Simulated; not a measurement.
# Single-point calculation, with input and output: SiHF₂

The run: single-point calculation of SiHF₂, multiplicity 2. Method and program: MP2/def2-TZVP, UHF.

The geometry was optimised with PBE0/def2-SVP.

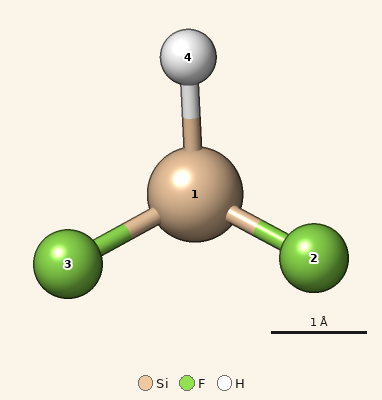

Figure 1. The structure (ball-and-stick view, seen at a tilt; atoms are numbered from 1 in the order of the input). Bond lengths as drawn: F–Si 1.62 Å and H–Si 1.50 Å.

### Input file
```yaml
crystal:
  periodic: [false, false, false]
  atoms:
    - {symbol: Si, position_ang: [0.109803, -0.220518, 0.259301]}
    - {symbol: F, position_ang: [0.766892, -1.419544, -0.606481]}
    - {symbol: F, position_ang: [-1.344861, -0.733268, 0.749247]}
    - {symbol: H, position_ang: [0.959966, -0.011470, 1.477733]}
basis:
  gaussian: {orbitals: def2-TZVP}
magnetization: {spin_polarized: true, initial_magnetization: 1}
correlation: {method: mp2, frozen_orbitals: {F: 1, H: 0, Si: 5}}
```

Run as:
```bash
dft run job.yaml --threads 1 --pin off --max-ram 3480MiB --events-out events.jsonl --progress --plain --runs-dir runs
```

### Log
```
Functional definition: HF
  name "HF"
  exchange = exact_x
  correlation = 0
682 factors; integrals over basis functions are off by at most 1.3e-3 eV
mean field evaluation 1: about -13292.3220 eV, gradient 2.5e1 eV
mean field evaluation 2: about -13292.3394 eV, gradient 2.5e1 eV
mean field evaluation 4: about -13294.8969 eV, gradient 2.1e0 eV
mean field evaluation 8: about -13294.9749 eV, gradient 1.4e-1 eV
mean field -13294.97527710 eV, -488.5813297757 hartree, gradient 1.6e-6 eV, S^2 0.754557; 0 other end points of the search recorded, 0 dependent functions left out
7 core orbitals not correlated: weight in the atoms' cores, before any rotation towards them, 1.000 or more for the frozen orbitals, at most 0.000 for the correlated occupied ones
reference -13294.97527710 eV, -488.5813297757 hartree; 10, 9 occupied and 88, 89 virtual orbitals, 682 factors
second order -16.18338207 eV of doubles, -0.00000000 eV of singles
Total energy: -13311.15865917 eV, -489.1760580971 hartree
```

### Summary

- outcome: converged
- total energy: −489.176058 hartree
- SCF energy: −488.581330 hartree
- MP2 energy: −489.176058 hartree
- correlation energy: −0.594728 hartree
- basis functions: 105
- ⟨S²⟩: 0.755
- SCF solution under orbital rotations: stable
- hardware: 1 thread of Arm Neoverse V2, 24 GiB of memory available, shared host
- wall time: 1.2 s
- peak memory: 0.15 GiB
